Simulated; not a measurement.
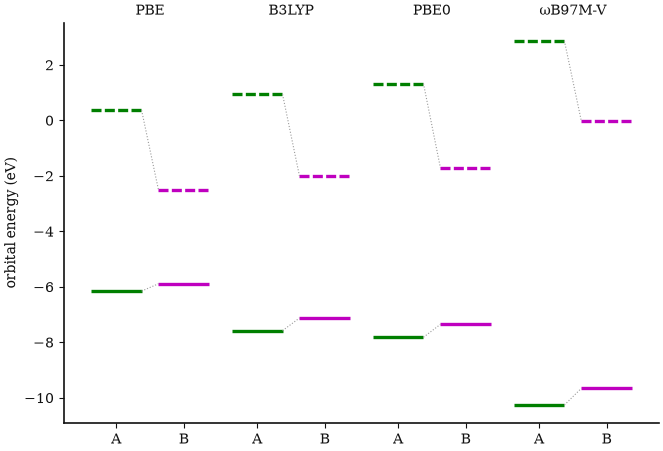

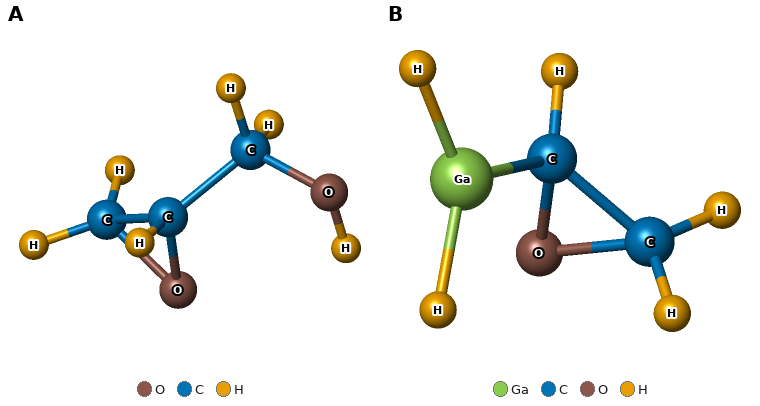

One change: A, C₃H₆O₂ (SMILES OC[C@H]1CO1), becomes B, C₂H₅GaO (SMILES [GaH2][C@H]1CO1). CH₃O (bound through C) on C is replaced by GaH₂. HOMO (solid) and LUMO (dashed) computed in def2-TZVPP at PBE0-D4/def2-TZVP geometries, both minima by their frequencies, gas phase. Empty levels above zero depend strongly on the basis.

What does the change do to HOMO and LUMO?

PBE: the HOMO rises by 0.27 eV, the LUMO falls by 2.87 eV, and the separation goes from 6.52 to 3.38 eV. B3LYP: the HOMO rises by 0.45 eV, the LUMO falls by 2.94 eV, and the separation goes from 8.52 to 5.13 eV. PBE0: the HOMO rises by 0.46 eV, the LUMO falls by 3.03 eV, and the separation goes from 9.15 to 5.65 eV. ωB97M-V: the HOMO rises by 0.60 eV, the LUMO falls by 2.89 eV, and the separation goes from 13.13 to 9.64 eV.

Do the functionals agree on the effect?

They agree on the direction for both levels; the HOMO shift lies between 0.27 and 0.60 eV and the LUMO shift between −3.03 and −2.87 eV, while the separations themselves differ by up to 6.6 eV between functionals.

Caveats: one conformer of each flexible molecule.
